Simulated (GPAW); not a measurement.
**Solvation calculation of SiH3O (charge −1) (part 1 of 2)**

System: SiH3O, charge −1, SMILES [O-][SiH3].
Method: PBE/dzp, scalar-relativistic datasets, Held-Walter continuum solvent water (GPAW 26.7.0).

The geometry comes from this level: GFN2-xTB. Figures and captions count atoms from 1; the log counts them from 0 in places.

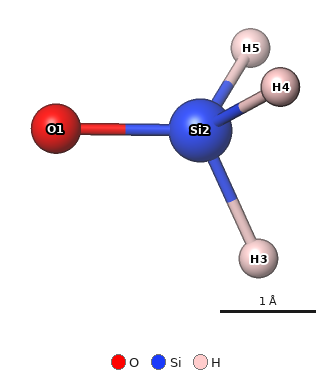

*The structure as given in the input (ball-and-stick view, seen on its broad side; atoms are numbered from 1 in the order of the input).*

Bond lengths as drawn: H–Si 1.52 Å and O–Si 1.53 Å.

**The input (calc.py)**
```python
from ase.io import read
from ase.units import Pascal, kcal, m, mol
from gpaw import GPAW
from gpaw.solvation import EffectivePotentialCavity, GradientSurface, LinearDielectric, Power12Potential, SolvationGPAW, SurfaceInteraction

# Geometry
system = read('molecule.xyz')
system.set_cell([15.0, 15.0, 15.0])
system.center()

# GPAW settings
gpaw_calc = GPAW(mode='lcao',
                 legacy_gpaw=True,
                 basis='dzp',
                 h=0.16,
                 charge=-1,
                 xc='PBE',
                 maxiter=100,
                 txt='-')
system.calc = gpaw_calc
e_gas = system.get_potential_energy()

# Water as a continuum
solvent = dict(cavity=EffectivePotentialCavity(effective_potential=Power12Potential(atomic_radii={'H': 1.09}, u0=0.18),
                                               temperature=298.15, surface_calculator=GradientSurface()),
               dielectric=LinearDielectric(epsinf=78.36),
               interactions=[SurfaceInteraction(surface_tension=18.4e-3 * Pascal * m)])
gpaw_calc = SolvationGPAW(mode='lcao',
                          basis='dzp',
                          maxiter=100,
                          h=0.16,
                          charge=-1,
                          xc='PBE',
                          txt='-',
                          **solvent)
system.calc = gpaw_calc
e_sol = system.get_potential_energy()
dg = (e_sol - e_gas) / (kcal / mol)
print(f'Solvation free energy: {dg:.2f} kcal/mol')
```

**File molecule.xyz**
```
5

O     -1.444170     0.271390     0.700100
Si    -0.082700     0.015600     0.039800
H     -0.104440    -0.247420    -1.452600
H      0.697830    -1.174610     0.561420
H      0.933480     1.135040     0.151280
```

Launch command:
```bash
python calc.py
```

**Log**
```
___ ___ ___ _ _ _
 |   |   |_  | | | |
 | | | | | . | | | |
 |__ |  _|___|_____|  26.7.0
 |___|_|

units:  Angstrom and eV
cores:  1
OpenMP: False

Versions:
  Python: 3.12.14
  ASE:    3.29.0
  Numpy:  2.5.5
  Scipy:  1.18.1
  Libxc:  7.0.0

        _gpaw.cpython-312-aarch64-linux-gnu.so

Input parameters:
  basis: dzp
  charge: -1
  h: 0.16
  maxiter: 100
  mode: lcao
  xc: PBE

System changes: positions, numbers, cell, pbc, initial_charges, initial_magmoms

Initialize ...

species:
  O:
    name:    Oxygen
    Z:       8.0
    valence: 6
    core:    2
    charge:  0.0  # [|e|]
    file:    O.PBE.gz
    compensation charges:
      type: gauss
      rc: 0.21  # [Å]
      lmax: 2
    cutoffs:
      filter: 1.17  # [Å]
      core: 0.83  # [Å]
    projectors
    | kind |    occ | energy [eV] | rcut [Å] |
    |------|--------|-------------|----------|
    |   2s |  2.000 |     -23.961 |    0.688 |
    |   2p |  4.000 |      -9.029 |    0.598 |
    |    s |        |       3.251 |    0.688 |
    |    p |        |      18.182 |    0.598 |
    |    d |        |       0.000 |    0.619 |

    LCAO basis set for O:
      Name: dzp
      File: O.dzp.basis.gz
      Number of radial functions: 5
      Number of spherical harmonics: 13
        l=0, rc=4.3438 Bohr: 2s-sz confined orbital
        l=1, rc=5.3906 Bohr: 2p-sz confined orbital
        l=0, rc=2.2969 Bohr: 2s-dz split-valence wave
        l=1, rc=2.8906 Bohr: 2p-dz split-valence wave
        l=2, rc=5.3906 Bohr: d-type Gaussian polarization
      Number of RI-basis functions 0

  Si:
    name:    Silicon
    Z:       14.0
    valence: 4
    core:    10
    charge:  0.0  # [|e|]
    file:    Si.PBE.gz
    compensation charges:
      type: gauss
      rc: 0.33  # [Å]
      lmax: 2
    cutoffs:
      filter: 1.86  # [Å]
      core: 2.06  # [Å]
    projectors
    | kind |    occ | energy [eV] | rcut [Å] |
    |------|--------|-------------|----------|
    |   3s |  2.000 |     -10.812 |    1.058 |
    |   3p |  2.000 |      -4.081 |    1.058 |
    |    s |        |      16.399 |    1.058 |
    |    p |        |      23.130 |    1.058 |
    |    d |        |       0.000 |    1.058 |

    LCAO basis set for Si:
      Name: dzp
      File: Si.dzp.basis.gz
      Number of radial functions: 5
      Number of spherical harmonics: 13
        l=0, rc=6.8594 Bohr: 3s-sz confined orbital
        l=1, rc=9.0625 Bohr: 3p-sz confined orbital
        l=0, rc=3.8906 Bohr: 3s-dz split-valence wave
        l=1, rc=5.2344 Bohr: 3p-dz split-valence wave
        l=2, rc=9.0625 Bohr: d-type Gaussian polarization
      Number of RI-basis functions 0

  H:
    name:    Hydrogen
    Z:       1.0
    valence: 1
    core:    0
    charge:  0.0  # [|e|]
    file:    H.PBE.gz
    compensation charges:
      type: gauss
      rc: 0.15  # [Å]
      lmax: 2
    cutoffs:
      filter: 0.85  # [Å]
      core: 0.53  # [Å]
    projectors
    | kind |    occ | energy [eV] | rcut [Å] |
    |------|--------|-------------|----------|
    |   1s |  1.000 |      -6.494 |    0.476 |
    |    s |        |      20.717 |    0.476 |
    |    p |        |       0.000 |    0.476 |

    LCAO basis set for H:
      Name: dzp
      File: H.dzp.basis.gz
      Number of radial functions: 3
      Number of spherical harmonics: 5
        l=0, rc=6.4219 Bohr: 1s-sz confined orbital
        l=0, rc=3.6094 Bohr: 1s-dz split-valence wave
        l=1, rc=6.4219 Bohr: p-type Gaussian polarization
      Number of RI-basis functions 0

Reference energy: -9964.667038  # eV

Spin-paired calculation

Convergence criteria:
 Maximum [total energy] change in last 3 cyles: 0.0005 eV / valence electron
 Maximum integral of absolute [dens]ity change: 0.0001 electrons / valence electron
 Maximum integral of absolute [eigenst]ate change: 4e-08 eV^2 / valence electron
 Maximum number of scf [iter]ations: 100
 (Square brackets indicate name in SCF output, whereas a 'c' in
 the SCF output indicates the quantity has converged.)

Symmetries present (total): 1

  ( 1  0  0)
  ( 0  1  0)
  ( 0  0  1)

1 k-point (Gamma)
1 k-point in the irreducible part of the Brillouin zone
       k-points in crystal coordinates                weights
   0:     0.00000000    0.00000000    0.00000000          1/1

Wave functions: LCAO
  Diagonalizer: Serial LAPACK
  Atomic Correction: dense with blas
  Data-type: float

Occupation numbers: # Zero width

Eigensolver
   LCAO using direct dense diagonalizer

Densities:
  Coarse grid: 92*92*92 grid
  Fine grid: 184*184*184 grid
  Total Charge: -1.000000

Density mixing:
  Method: separate
  Backend: msr1
  Linear mixing parameter: 0.05
  old densities: 10
  Width of damping distribution: 1.1
  Damping of long wavelength oscillations: 1  # (no daming)

Hamiltonian:
  XC and Coulomb potentials evaluated on a 184*184*184 grid
  Using the PBE Exchange-Correlation functional
  Interpolation: tri-quintic (5. degree polynomial)
  Poisson solver: FastPoissonSolver using
    Stencil: 6*3+1=19 point O(h^6) finite-difference Laplacian
    FFT axes: []
    FST axes: [np.int64(0), np.int64(1), np.int64(2)]

XC parameters: PBE with 2 nearest neighbor stencil

Memory estimate:
  Process memory now: 766.14 MiB
  Calculator: 387.06 MiB
    Density: 274.62 MiB
      Arrays: 151.77 MiB
      Localized functions: 7.87 MiB
      Mixer: 114.99 MiB
    Hamiltonian: 99.84 MiB
      Arrays: 99.26 MiB
      XC: 0.00 MiB
      Poisson: 0.00 MiB
      vbar: 0.58 MiB
    Wavefunctions: 12.60 MiB
      C [qnM]: 0.00 MiB
      S, T [2 x qmm]: 0.03 MiB
      P [aqMi]: 0.00 MiB
      BasisFunctions: 12.57 MiB
      Eigensolver: 0.00 MiB

Total number of cores used: 1

Number of atoms: 5
Number of atomic orbitals: 41
Number of bands in calculation: 11
Number of valence electrons: 14
Bands to converge: occupied

... initialized

Initializing position-dependent things.

Density initialized from atomic densities
          .------------------------------------.
         /|                                    |
        / |                                    |
       /  |                                    |
      /   |                                    |
     /    |                                    |
    /     |                                    |
   /      |                                    |
  /       |                                    |
 *        |                                    |
 |        |                                    |
 |        |                                    |
 |        |          O      H                  |
 |        |             SiH                    |
 |        |                                    |
 |        |             H                      |
 |        |                                    |
 |        |                                    |
 |        .------------------------------------.
 |       /                                    /
 |      /                                    /
 |     /                                    /
 |    /                                    /
 |   /                                    /
 |  /                                    /
 | /                                    /
 |/                                    /
 *------------------------------------*

Atomic positions and initial magnetic moments

Positions:
   0 O      6.311175    7.791175    8.576350    ( 0.0000,  0.0000,  0.0000)
   1 Si     7.672645    7.535385    7.916050    ( 0.0000,  0.0000,  0.0000)
   2 H      7.650905    7.272365    6.423650    ( 0.0000,  0.0000,  0.0000)
   3 H      8.453175    6.345175    8.437670    ( 0.0000,  0.0000,  0.0000)
   4 H      8.688825    8.654825    8.027530    ( 0.0000,  0.0000,  0.0000)

Unit cell:
           periodic     x           y           z      points  spacing
  1. axis:    no    15.000000    0.000000    0.000000    92     0.1630
  2. axis:    no     0.000000   15.000000    0.000000    92     0.1630
  3. axis:    no     0.000000    0.000000   15.000000    92     0.1630

  Lengths:  15.000000  15.000000  15.000000
  Angles:   90.000000  90.000000  90.000000

Effective grid spacing dv^(1/3) = 0.1630

iter:   1 00:00:08   -23.349722        c
iter:   2 00:00:10   -23.042424        c -0.77
iter:   3 00:00:12   -22.122340        c -0.80
iter:   4 00:00:14   -22.103247        c -1.22
iter:   5 00:00:16   -22.085620        c -1.74
iter:   6 00:00:18   -22.084624        c -2.28
iter:   7 00:00:20   -22.084490c       c -2.68
iter:   8 00:00:22   -22.084384c       c -2.97
iter:   9 00:00:24   -22.084383c       c -3.98
iter:  10 00:00:26   -22.084383c       c -4.41c

Converged after 10 iterations.

Dipole moment: (-7.059386, -7.651001, -8.217404) |e|*Ang

Energy contributions relative to reference atoms: (reference = -9964.667038)

Kinetic:        +29.481232
Potential:      -22.897052
External:        +0.000000
XC:             -28.685654
Entropy (-ST):   +0.000000
Local:           +0.017091
SIC:             +0.000000
--------------------------
Free energy:    -22.084383
Extrapolated:   -22.084383

 Band  Eigenvalues  Occupancy
    0    -15.19036    2.00000
    1     -6.05243    2.00000
    2     -2.17146    2.00000
    3     -2.16984    2.00000
    4     -0.76662    2.00000
    5      0.94257    2.00000
    6      0.94298    2.00000
    7      6.56016    0.00000
    8      7.64581    0.00000
    9      8.14157    0.00000
   10      8.14342    0.00000

Fermi level: 3.75157

Gap: 5.617 eV
Transition (v -> c):
  (s=0, k=0, n=6, [0.00, 0.00, 0.00]) -> (s=0, k=0, n=7, [0.00, 0.00, 0.00])
No difference between direct/indirect transitions

  ___ ___ ___ _ _ _
 |   |   |_  | | | |
 | | | | | . | | | |
 |__ |  _|___|_____|  26.7.0
 |___|_|

units:  Angstrom and eV
cores:  1
OpenMP: False

Versions:
  Python: 3.12.14
  ASE:    3.29.0
  Numpy:  2.5.5
  Scipy:  1.18.1
  Libxc:  7.0.0

        _gpaw.cpython-312-aarch64-linux-gnu.so

Input parameters:
  basis: dzp
  charge: -1
  h: 0.16
  maxiter: 100
  mode: lcao
  xc: PBE

Implicit solvation parameters:
Cavity:  EffectivePotentialCavity
  Surface Calculator: GradientSurface with 3 nn
  Volume Calculator: None
  EffectivePotentialCavity
    Potential: Power12Potential
      u0: 0.18eV
      pbc_cutoff: 1e-06
      tiny: 1e-10
    temperature: 298.15K
Dielectric:
  Type: LinearDielectric
  Solvent dielectric constant: 78.36
Interaction: SurfaceInteraction
  subscript: surf
  Surface_tension: 0.0011484376791625194 eV/(Angstrom^2)

Timing:                              incl.     excl.
```

The GPAW run behind this (5 atoms in its input) took 4.7 min (wall time) on one thread of Arm Neoverse V1. The host was shared, so the time is rough.
